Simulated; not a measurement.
# The stack of 1T-ZnBr2 under 2H-MoSSe, upper layer turned by 180° between two gates

Wanted: Fermi level and gate voltage of the stack of 1T-ZnBr2 under 2H-MoSSe, upper layer turned by 180° as it is charged.

Calculated with an electronic-structure code; plane-wave DFT, PBE-D3(BJ), built-in PAW.

### Step 1. The starting structure

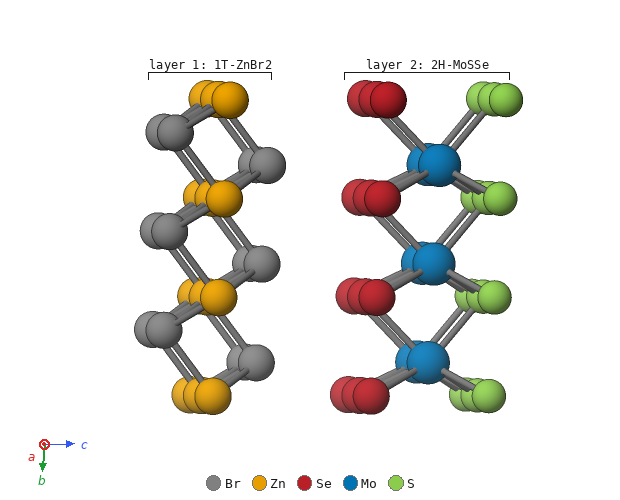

The starting structure, seen from the side, with the c axis across the page (bromine grey, zinc orange, selenium red, molybdenum blue, sulfur green). 2×3×1 cells are drawn. Bonds to atoms that aren't drawn are left out. Some periodic images of atoms are drawn too.

The cell holds 6 atoms: 2 Br, 1 Zn, 1 Se, 1 Mo and 1 S. Its edges and angles: a = 3.282 Å, b = 3.282 Å, c = 49.770 Å, α = 90.0°, β = 90.0°, γ = 120.0°. Regions: layer 1: 1T-ZnBr2, 3 atoms (2 Br and 1 Zn); layer 2: 2H-MoSSe, 3 atoms (1 Se, 1 Mo and 1 S). Vacuum lies along c.

### Step 2. Relaxing the slab

The starting cell is a guess, so the in-plane lattice and the atoms are relaxed first, with the slab cut off from its images along the normal.

input.yaml

```yaml
crystal:
  lattice:
    - [3.282297, 0.0, 0.0]
    - [-1.6411485, 2.8425525848, 0.0]
    - [0.0, 0.0, 49.769704148]
  atoms:
    - { symbol: Br, position: [0.6666666667, 0.3333333333, 0.4058694008] }
    - { symbol: Zn, position: [0.0, 0.0, 0.4342665233] }
    - { symbol: Br, position: [0.3333333333, 0.6666666667, 0.4626636458] }
    - { symbol: Se, position: [0.0, 0.0, 0.5259551613] }
    - { symbol: Mo, position: [0.3333333333, 0.6666666667, 0.5622910306] }
    - { symbol: S, position: [0.0, 0.0, 0.5941305992] }
  periodic: [true, true, false]
kpoints:
  mp_grid: { grid: [12, 12, 1] }
hamiltonian:
  xc: pbe
  dispersion: d3bj
scf:
  occupations: { method: fermi_dirac, width: 0.05 }
  convergence: { dr2_threshold: 1.0e-09 }
relax:
  f_tol: 0.004
  max_steps: 90
  cell: {}
output:
  write_potential: true
  write_density: true
  volumetric_format: npy
```

Command:

```bash
dft run input.yaml --threads 4 --pin off --max-ram 12288MiB --backend cpu --events-out ev --progress --plain --runs-dir out
```

Numbers of over 12 decimals in the logs are rounded to 6 here.

The program printed:

```text
Warning: relax.cell: scf.convergence.dr2_threshold = 1e-9 eV is looser than the 1.59920918577e-10 eV advised for a relaxation that steers and ends on the stress (1e-10 eV for each atom of the cell: 6, times the square of relax.cell.stress_2d_tol = 0.05 N/m over 19.4 Å (the atoms' height at the walk's start and 5 Å past either face), 2.581e-2 GPa, over a crystal's default 0.05). What an SCF threshold leaves in a stress goes as its square root, and in the free energy as the threshold itself, and one threshold admits the most on a small cell: [figures from the program's tests cut] Set scf.convergence.dr2_threshold to 1.59920918577e-10 eV or tighter. [rest of the remark cut]
Engine: dft, aarch64-unknown-linux-gnu
Pseudopotentials: kind: paw
Pseudopotential: Br, paw, valence charge 7, recommended cutoff 420 eV (normal), Br.paw
Pseudopotential: Zn, paw, valence charge 12, recommended cutoff 420 eV (normal), Zn.paw
Pseudopotential: Se, paw, valence charge 16, recommended cutoff 420 eV (normal), Se.paw
Pseudopotential: Mo, paw, valence charge 14, recommended cutoff 420 eV (normal), Mo.paw
Pseudopotential: S, paw, valence charge 6, recommended cutoff 420 eV (normal), S.paw
Functional definition: PBE
  parameter kappa = 0.804
  parameter beta = 0.066725
  exchange = pbe_x(kappa = kappa, mu = beta*pi^2/3)
  correlation = pbe_c(beta = beta)
Crystal: 6 atoms, lattice volume = 464.356 Å³
Basis set: ecut = 420 eV, 9263 PW (Γ), exchange–correlation on 48×48×720 points (8 copies of the dense FFT grid, shifted against one another)
Bands: 38, of which v1, the nominal top of the filled ones, is band 31 counted from 1 (30 counted from 0)
Symmetry: 6 space group operations
Space group: P3m1 (ITA 156), of the structure as read, at distance tolerance 7.7e-5 Å
k-points: 19 of 144 (time reversal used)
Non-local potential: Br, projectors of the file, l = 0: 2, l = 1: 2, l = 2: 2
Non-local potential: Zn, projectors of the file, l = 0: 2, l = 1: 2, l = 2: 3, l = 3: 1
Non-local potential: Se, projectors of the file, l = 0: 2, l = 1: 2, l = 2: 3, l = 3: 1
Non-local potential: Mo, projectors of the file, l = 0: 3, l = 1: 2, l = 2: 2, l = 3: 1
Non-local potential: S, projectors of the file, l = 0: 2, l = 1: 2, l = 2: 2
PAW form: soft (Blöchl's): semilocal exchange-correlation on the pseudo side does not see the compensation charge
PAW one-centre angular grid: Br, 110 points (default); XC on 64 Gauss nodes
PAW one-centre angular grid: Zn, 590 points (default); XC on 64 Gauss nodes
PAW one-centre angular grid: Se, 590 points (default); XC on 64 Gauss nodes
PAW one-centre angular grid: Mo, 590 points (default); XC on 64 Gauss nodes
PAW one-centre angular grid: S, 110 points (default); XC on 64 Gauss nodes
Initial density: superposition of atomic densities (neutral atoms: chi_scale 0, normalization atom), corrected by the library's trained network
Initial wavefunctions: pseudopotential atomic-orbital guess
Functional: x = pbe(κ = 0.804, μ = 0.219515), c = pbe(β = 0.066725)
SCF iter   1: F=—  HF=-20217.394898 eV  |F-HF|=—  |Δ(HF+E_count)|=         —  Δρ=2.12e-3  dr2=2.82e-2  ethr=1.77e-3  ⟨swp⟩=21.2  Hψ=6030  notcnv=0
preconditioner: auto → Resta (q_TF=auto, 1.951 Å⁻¹)  ε∞=2.4  [insulator: Δε(μ)=1.494 eV  Ē_g=9.793 eV  σ=0.050 eV  W_gap=1.00  n_scr=30 (ndim 8)  ℏωp=11.4 eV  f_vac=0.738  D(μ)=0.00/eV (n_scr^D=0)  ε∞_Penn≈2.4  vacuum switching on, ρ_ref=7.0e-3 e/Å³]
SCF iter   2: F=—  HF=-20217.402735 eV  |F-HF|=—  |Δ(HF+E_count)|=   7.84e-3  Δρ=1.35e-3  dr2=3.66e-2  ethr=4.55e-5  ⟨swp⟩=3.5  Hψ=2019  notcnv=0  defer=34
SCF iter   3: F=—  HF=-20217.402983 eV  |F-HF|=—  |Δ(HF+E_count)|=   2.48e-4  Δρ=1.03e-3  dr2=2.70e-2  ethr=4.55e-5  ⟨swp⟩=2.7  Hψ=1024  notcnv=0  defer=34
SCF iter   4: F=—  HF=-20217.401978 eV  |F-HF|=—  |Δ(HF+E_count)|=   1.00e-3  Δρ=5.32e-4  dr2=3.16e-3  ethr=4.35e-5  ⟨swp⟩=1.8  Hψ=964  notcnv=0  defer=34
SCF iter   5: F=—  HF=-20217.402153 eV  |F-HF|=—  |Δ(HF+E_count)|=   1.76e-4  Δρ=1.56e-4  dr2=2.41e-4  ethr=5.10e-6  ⟨swp⟩=3.1  Hψ=1165  notcnv=0  defer=34
SCF iter   6: F=—  HF=-20217.402211 eV  |F-HF|=—  |Δ(HF+E_count)|=   5.80e-5  Δρ=9.41e-5  dr2=7.87e-5  ethr=3.88e-7  ⟨swp⟩=3.1  Hψ=1419  notcnv=0  defer=34
SCF iter   7: F=—  HF=-20217.402225 eV  |F-HF|=—  |Δ(HF+E_count)|=   1.34e-5  Δρ=4.62e-5  dr2=6.25e-6  ethr=1.27e-7  ⟨swp⟩=2.5  Hψ=977  notcnv=0  defer=34
SCF iter   8: F=—  HF=-20217.402230 eV  |F-HF|=—  |Δ(HF+E_count)|=   4.91e-6  Δρ=1.57e-5  dr2=8.43e-7  ethr=1.01e-8  ⟨swp⟩=3.1  Hψ=1533  notcnv=0  defer=34
SCF iter   9: F=—  HF=-20217.402129 eV  |F-HF|=—  |Δ(HF+E_count)|=   1.01e-4  Δρ=4.05e-6  dr2=3.25e-7  ethr=1.36e-9  ⟨swp⟩=3.3  Hψ=1531  notcnv=0  defer=34
SCF iter  10: F=—  HF=-20217.402129 eV  |F-HF|=—  |Δ(HF+E_count)|=   3.22e-8  Δρ=1.90e-6  dr2=3.00e-8  ethr=5.24e-10  ⟨swp⟩=2.6  Hψ=1163  notcnv=0  defer=34
SCF iter  11: F=—  HF=-20217.402129 eV  |F-HF|=—  |Δ(HF+E_count)|=   1.60e-9  Δρ=6.84e-7  dr2=1.03e-8  ethr=4.84e-11  ⟨swp⟩=3.1  Hψ=1390  notcnv=0  defer=34
SCF iter  12: F=—  HF=-20217.402129 eV  |F-HF|=—  |Δ(HF+E_count)|=  1.46e-11  Δρ=3.20e-7  dr2=1.12e-9  ethr=1.65e-11  ⟨swp⟩=2.8  Hψ=1105  notcnv=0  defer=34
SCF iter  13: F=-20217.402129 eV  HF=-20217.402129 eV  |F-HF|=6.44e-10  |Δ(HF+E_count)|=   2.84e-9  Δρ=1.61e-7  dr2=7.01e-10  ethr=1.61e-12  ⟨swp⟩=11.7  Hψ=5852  notcnv=0
SCF 1 converged in 13 iterations: F = -20217.402129 eV  dr2 = 7.01e-10
  greatest PAW one-centre occupation: 1.000 electrons in one spin orbital (limit 2), on the Se atom at site 3 (counted from 0), in its partial waves of l = 2
relax step   1: F+E_penalty+E_count = -20217.40212885 eV  Δ(F+E_penalty+E_count) = +0.000e0 eV  max|allowed force component| = 2.993e0 eV/Å  Δτ_max = 0.0000 Å  P = +14.855 N/m  Ω = 464.356 Å³  fix = [c, alpha, beta]  reactions: c +0.000 N/m  (13 SCF iters, accepted)
Crystal: 6 atoms, lattice volume = 481.362 Å³
Basis set: ecut = 420 eV, 9539 PW (Γ), exchange–correlation on 48×48×720 points (8 copies of the dense FFT grid, shifted against one another)
Initial density: handed on by an earlier stage of this run
Initial wavefunctions: those handed on with the density
iter 1 solved again at ethr=2.83e-4 eV; its pass at ethr=3.10e-3 eV (dr2=1.75e-1 eV) is discarded
SCF iter   1: F=—  HF=-20218.311153 eV  |F-HF|=—  |Δ(HF+E_count)|=         —  Δρ=5.31e-3  dr2=1.77e-1  ethr=2.83e-4  ⟨swp⟩=3.1  Hψ=5778  notcnv=0
[...]
relax step   5: F+E_penalty+E_count = -20218.45923034 eV  Δ(F+E_penalty+E_count) = +7.951e-5 eV  max|allowed force component| = 3.813e-2 eV/Å  Δτ_max = 0.0440 Å  P = +0.004 N/m  Ω = 502.211 Å³  energy of the carried Pulay correction = -2.978e-3 eV  fix = [c, alpha, beta]  (11 SCF iters, rejected (line search))
[...]
relax step   6: F+E_penalty+E_count = -20218.45985469 eV  Δ(F+E_penalty+E_count) = -5.448e-4 eV  max|allowed force component| = 4.002e-3 eV/Å  Δτ_max = 0.0149 Å  P = -0.034 N/m  Ω = 502.524 Å³  energy of the carried Pulay correction = -3.002e-3 eV  fix = [c, alpha, beta]  reactions: c -0.000 N/m  (11 SCF iters, accepted)
[...]
relax step   7: F+E_penalty+E_count = -20218.45986973 eV  Δ(F+E_penalty+E_count) = -1.504e-5 eV  max|allowed force component| = 1.292e-3 eV/Å  Δτ_max = 0.0023 Å  P = +0.001 N/m  Ω = 502.415 Å³  energy of the carried Pulay correction = -2.994e-3 eV  fix = [c, alpha, beta]  reactions: c +0.000 N/m  (8 SCF iters, accepted)
Initial wavefunctions: pseudopotential atomic-orbital guess (no wavefunctions were taken with the density)
iter 1 solved again at ethr=4.53e-7 eV; its pass at ethr=3.10e-3 eV (dr2=2.81e-4 eV) is discarded
SCF iter   1: F=—  HF=-20218.451572 eV  |F-HF|=—  |Δ(HF+E_count)|=         —  Δρ=3.40e-4  dr2=1.65e-5  ethr=4.53e-7  ⟨swp⟩=5.7  Hψ=9046  notcnv=0
preconditioner: auto → Resta (q_TF=auto, 1.925 Å⁻¹)  ε∞=2.4  [insulator: Δε(μ)=0.553 eV  Ē_g=9.353 eV  σ=0.050 eV  W_gap=0.99  n_scr=30 (ndim 8)  ℏωp=11.0 eV  f_vac=0.735  D(μ)=0.00/eV (n_scr^D=0)  ε∞_Penn≈2.4  vacuum switching on, ρ_ref=6.3e-3 e/Å³]
SCF iter   2: F=—  HF=-20218.458953 eV  |F-HF|=—  |Δ(HF+E_count)|=   7.38e-3  Δρ=1.77e-4  dr2=1.30e-5  ethr=2.66e-8  ⟨swp⟩=3.2  Hψ=1632  notcnv=0
SCF iter   3: F=—  HF=-20218.461592 eV  |F-HF|=—  |Δ(HF+E_count)|=   2.64e-3  Δρ=7.09e-5  dr2=1.53e-5  ethr=2.10e-8  ⟨swp⟩=2.4  Hψ=1128  notcnv=0
SCF iter   4: F=—  HF=-20218.462234 eV  |F-HF|=—  |Δ(HF+E_count)|=   6.43e-4  Δρ=1.96e-5  dr2=5.93e-6  ethr=2.10e-8  ⟨swp⟩=3.2  Hψ=1171  notcnv=0  defer=1
SCF iter   5: F=—  HF=-20218.462181 eV  |F-HF|=—  |Δ(HF+E_count)|=   5.35e-5  Δρ=5.71e-6  dr2=1.47e-7  ethr=9.56e-9  ⟨swp⟩=2.7  Hψ=1138  notcnv=0  defer=2
SCF iter   6: F=—  HF=-20218.462191 eV  |F-HF|=—  |Δ(HF+E_count)|=   9.89e-6  Δρ=2.75e-6  dr2=3.87e-8  ethr=2.38e-10  ⟨swp⟩=3.1  Hψ=1613  notcnv=0  defer=2
SCF iter   7: F=—  HF=-20218.462192 eV  |F-HF|=—  |Δ(HF+E_count)|=   1.05e-6  Δρ=1.51e-6  dr2=4.61e-9  ethr=6.24e-11  ⟨swp⟩=2.9  Hψ=1182  notcnv=0  defer=2
iter 8 met the thresholds in force, and the SCF goes on: an eigenvalue changes by 25.26 meV, over its tolerance of 1.10 meV (output.eigenvalues, Limitations)
SCF iter   8: F=-20218.462193 eV  HF=-20218.462193 eV  |F-HF|=7.01e-7  |Δ(HF+E_count)|=   1.08e-6  Δρ=6.84e-7  dr2=9.10e-10  ethr=1.61e-12  ⟨swp⟩=17.5  Hψ=7357  notcnv=0
iter 9 met the thresholds in force, and the SCF goes on: an eigenvalue changes by 9.34 meV, over its tolerance of 1.05 meV (output.eigenvalues, Limitations)
SCF iter   9: F=-20218.462193 eV  HF=-20218.462193 eV  |F-HF|=1.36e-7  |Δ(HF+E_count)|=   5.66e-7  Δρ=2.11e-7  dr2=1.28e-10  ethr=1.47e-12  ⟨swp⟩=10.7  Hψ=5302  notcnv=0
Mixer restart at iter 9: flushing history
SCF iter  10: F=-20218.462193 eV  HF=-20218.462193 eV  |F-HF|=6.90e-9  |Δ(HF+E_count)|=   1.35e-7  Δρ=3.71e-7  dr2=6.38e-9  ethr=1.00e-12  ⟨swp⟩=2.8  Hψ=1091  notcnv=0  κ⁻¹=1.0e0(r=1)
SCF iter  11: F=-20218.462193 eV  HF=-20218.462193 eV  |F-HF|=1.31e-10  |Δ(HF+E_count)|=  4.66e-10  Δρ=1.40e-7  dr2=2.03e-10  ethr=1.00e-12  ⟨swp⟩=11.8  Hψ=5439  notcnv=0
SCF 8 converged in 11 iterations: F = -20218.462193 eV  dr2 = 2.03e-10
relax step   8: F+E_penalty+E_count = -20218.46219340 eV  Δ(F+E_penalty+E_count) = -2.324e-3 eV  max|allowed force component| = 1.383e-3 eV/Å  Δτ_max = 0.0000 Å  P = -0.016 N/m  Ω = 502.415 Å³  fix = [c, alpha, beta]  reactions: c -0.000 N/m  stress off target by 1.58e-2 N/m on what of the cell is left free  SCF on the basis re-selected at this cell (its energy is not comparable with the rows above)  (11 SCF iters)
basis re-selected at this cell: Δ(F+E_penalty+E_count) = -2.324e-3 eV, ΔP = -0.017 N/m vs the last step (what re-selecting the basis moved, of the pressure what is left beyond the Pulay correction that the steps carried, after the strain that the cell walked since its last selection, with what the two solves' SCF thresholds leave and, on support functions, any second-order correction that the steps lacked; it is no m [...]
SCF converged after 11 iterations
an eigenvalue changed by more than its tolerance at an iteration that met the thresholds in force, so the SCF went on 2 times, its first undamped step at iteration 9: the last check found none over its tolerance
Free energy (F): -20218.462193 eV
Harris-Foulkes:  -20218.462193 eV  (|F-HF|=1.31e-10)
Internal energy: -20218.462113 eV  (E = F + TS)
E sigma→0 (E₀):  -20218.462153 eV
Entropy (-TS):   -0.000081 eV (-0.013 meV/atom)
Fermi energy:    -5.021473 eV
--- Per-component energies (eV) ---
  E_band       = -1417.012507
  E_kinetic    = 1063.986441
  E_local      = -308545.547957  (includes V_loc(G=0)·N_el)
  E_nonlocal   = 335.299946
  E_hartree    = 153379.235928
  E_xc         = -1049.983637
  E_vxc        = -672.595549  (∫ρ·V_xc dr)
  E_paw        = -12037.987679  (= ΣΔE_a)
  E_vpaw       = -356.622554  (= ΣTr[D̂ρ^β])
  E_aug_tail   = -0.000945  (compensation charges beyond the density's cutoff)
  E_ewald      = 146638.423875
  E_disp       = -1.888085  (pairwise vdW)
  E_smearing   = -0.000081  (= −TS)
  E_closure    = 0.000000  (closes the sum)
  Σ components = -20218.462193   (vs F -20218.462193, Δ=0.00e0)
--- Forces (eV/Å), atoms counted from 1 ---
  atom   1  Br     0.00000000    -0.00000000     0.00035742
  atom   2  Zn    -0.00000000    -0.00000000     0.00130510
  atom   3  Br     0.00000000     0.00000000    -0.00138354
  atom   4  Se     0.00000000     0.00000000    -0.00048492
  atom   5  Mo     0.00000000     0.00000000     0.00028320
  atom   6  S     -0.00000000     0.00000000    -0.00007826
  max |Σ_I F_I| component: 1.01e-6 eV/Å
--- 2D stress c σ (N/m, compression-positive) ---
       -0.015827       0.000000       0.000000
        0.000000      -0.015827      -0.000000
        0.000000      -0.000000      -0.000000
  P = ½ c Tr σ = -0.0158 N/m
--- Band table (eV; the first three rows and the last of 19) ---
  k-point 0: bands = [... 27 lower, -6.7538, -6.4327, -6.4327, -5.2963, -3.2780, -3.2780, -2.9168, -2.9168, ... 3 higher]
  k-point 1: bands = [... 27 lower, -6.8759, -6.5646, -6.4733, -5.3872, -3.4455, -3.1550, -3.1379, -3.0245, ... 3 higher]
  k-point 2: bands = [... 27 lower, -7.1936, -6.5966, -6.5007, -5.7060, -3.6537, -3.3489, -3.3287, -2.7657, ... 3 higher]
  k-point 18: bands = [... 27 lower, -8.0396, -7.9302, -7.4623, -5.8749, -4.7438, -3.0548, -2.7536, -2.6833, ... 3 higher]
  the weakly bound empty levels are not read free of the cell's end (no_gap_told)
--- Relaxed structure (7 steps of the walk, 6 accepted, 1 SCFs on fresh bases) ---
  F+E_penalty+E_count = -20218.46219340 eV   max|allowed force component| = 1.383e-3 eV/Å   (the final SCF, on the basis selected at the relaxed cell)
  cell:  # Å, volume = 502.4152 Å³
    - [3.414157, 0.0, 0]
    - [-1.707079, 2.956747, 0]
    - [0, 0, 49.769704148]
  atoms:
    - { symbol: Br, position: [0.666667, 0.333333, 0.400797] }
    - { symbol: Zn, position: [-1.2335811384544453e-17, -1.850371707924006e-17, 0.433262] }
    - { symbol: Br, position: [0.333333, 0.666667, 0.465670] }
    - { symbol: Se, position: [-1.2335811384544452e-17, -1.850371707924006e-17, 0.529947] }
    - { symbol: Mo, position: [0.333333, 0.666667, 0.562950] }
    - { symbol: S, position: [-1.2335811384544453e-17, -1.850371707924006e-17, 0.592550] }
```

Run time: 1.8 min. Hardware: 4 threads of Arm Neoverse V1, shared host; peak memory 1 GiB.

The steps of the relaxation:

```
step  energy less that of the first step (eV)  largest force component (eV/Å)  volume (Å³)
   1                                   0.0000                          2.9929       464.36
   2                                  -0.8716                          1.4765       481.36
   3                                  -1.0388                          0.3237       495.52
   4                                  -1.0572                          0.0697       501.68
   5                                  -1.0571                          0.0381       502.21
   6                                  -1.0577                          0.0040       502.52
   7                                  -1.0577                          0.0013       502.42
  8*                                  -1.0601                          0.0014       502.42
```

Relaxation steps marked * repeat the geometry before them on a plane-wave basis chosen anew for their cell, so energy and pressure can jump there. Relaxation step 5 was tried and not accepted.

The run keeps the 6 symmetry operations that it works with, so distortions that break them were not tested.

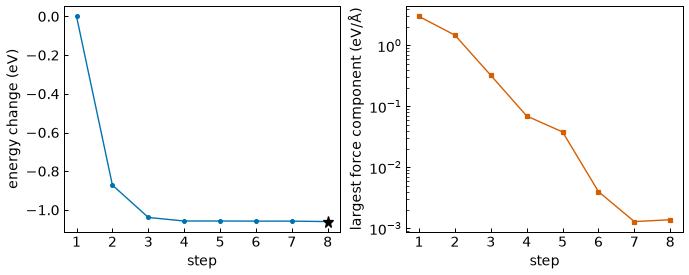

Energy and largest force along the relaxation. Stars mark steps on a basis chosen anew.

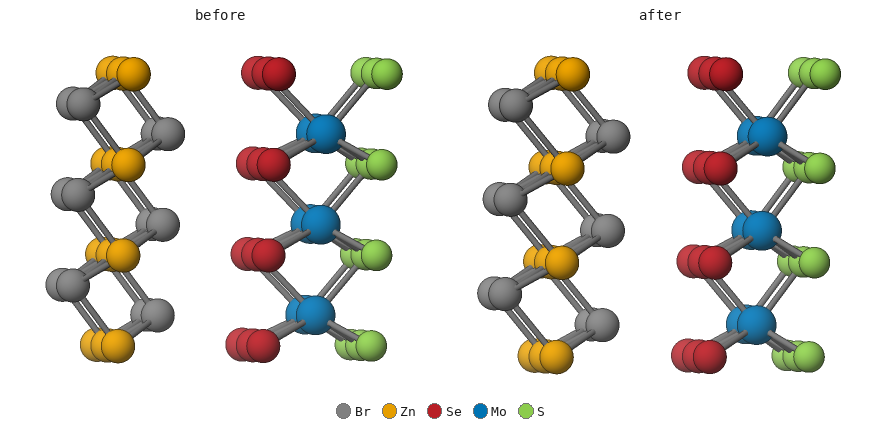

Before and after, at one scale. Bonds to atoms that aren't drawn are left out.

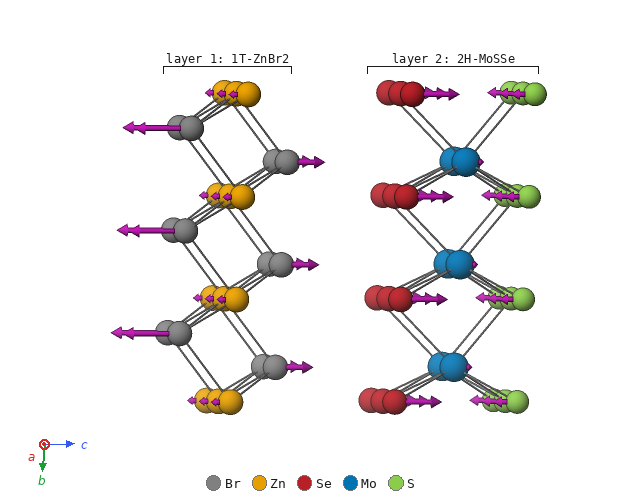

Displacements in the relaxation, exaggerated, measured against the changing cell; the longest in the cell stands for 0.25 Å. Bonds to atoms that aren't drawn are left out. 2×3×1 cells are drawn. Some periodic images of atoms are drawn too.

| cell as run | before | after | change |
| --- | --- | --- | --- |
| a (Å) | 3.282 | 3.414 | +4.0 % |
| b (Å) | 3.282 | 3.414 | +4.0 % |

The atoms that moved most (Å, along periodic axes as changes of fractional coordinates times the final cell, across vacuum about the mean position):

| atom | dx | dy | dz | length |
| --- | --- | --- | --- | --- |
| Br1 | 0.000 | 0.000 | -0.252 | 0.252 |
| Se4 | 0.000 | 0.000 | 0.199 | 0.199 |
| Br3 | 0.000 | 0.000 | 0.150 | 0.150 |
| S6 | 0.000 | 0.000 | -0.079 | 0.079 |
| Zn2 | 0.000 | 0.000 | -0.050 | 0.050 |
| Mo5 | 0.000 | 0.000 | 0.033 | 0.033 |

The relaxed structure:

```xyz
6
Lattice="3.4142 0.0000 0.0000 -1.7071 2.9567 0.0000 0.0000 0.0000 49.7697" Properties=species:S:1:pos:R:3
Br    1.7071    0.9856   19.9476
Zn    0.0000    0.0000   21.5633
Br    0.0000    1.9712   23.1763
Se    0.0000    0.0000   26.3753
Mo    0.0000    1.9712   28.0179
S     0.0000    0.0000   29.4910
```

The lattice constant a goes from 3.282 to 3.414 Å.

[end of part 1 of 4]

[Logs are printed without paths, hosts, clocks, repeated set-up lines and the standing remarks that a program may print on its own settings, such as how far it seeks lower states.]

[Hosts, paths, dates, database ids (printed as entryN), source tags and the programs' standing remarks are cut or masked in the printed files.]

[Maps of the electrostatic potential energy from the program leave out the sawtooth potential of an applied field or a dipole correction, so their vacuum need not be flat; planar profiles and work functions include it.]
